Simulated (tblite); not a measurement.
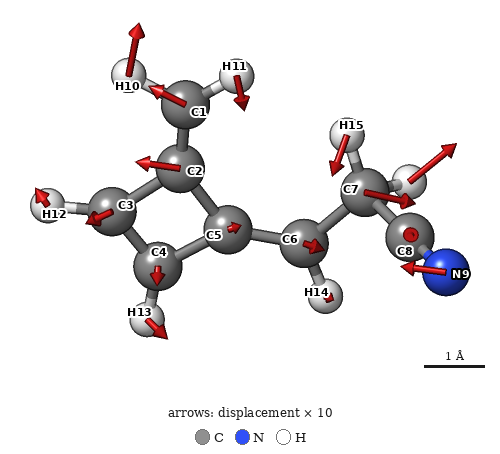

A relaxation of C₈H₇N. The starting structure is drawn; red arrows show the displacements, 10 times their true length. The two geometries are superimposed by the best rigid fit.

Style: ball-and-stick. Shown from a free direction.

Computed with GFN2-xTB geometry optimisation, gas phase in tblite 0.8.0. 

**Describe the change and its energy.**

The energy falls by 38.6 kJ/mol in 34 geometry steps. The largest moves after the best rigid fit, 0.11 Å, are those of H atoms. By element the largest moves are H 0.11 Å, C 0.10 Å, N 0.08 Å. Some distances before and after: C–C 1.437 → 1.500 Å, C–C 1.493 → 1.443 Å, C–C 1.434 → 1.471 Å, C–H 1.126 → 1.096 Å. Bond angles that change, for instance: C–C–H 118.0° → 110.9°, C–C–H 103.9° → 110.2°, C–C–H 129.2° → 123.1°.

The GFN2-xTB geometry optimisation behind this (16 atoms in its input) took 0.66 s of wall time on one thread of Intel Xeon at 2.5 GHz, with a peak memory of 0.18 GiB. The host was shared, so the time is rough.
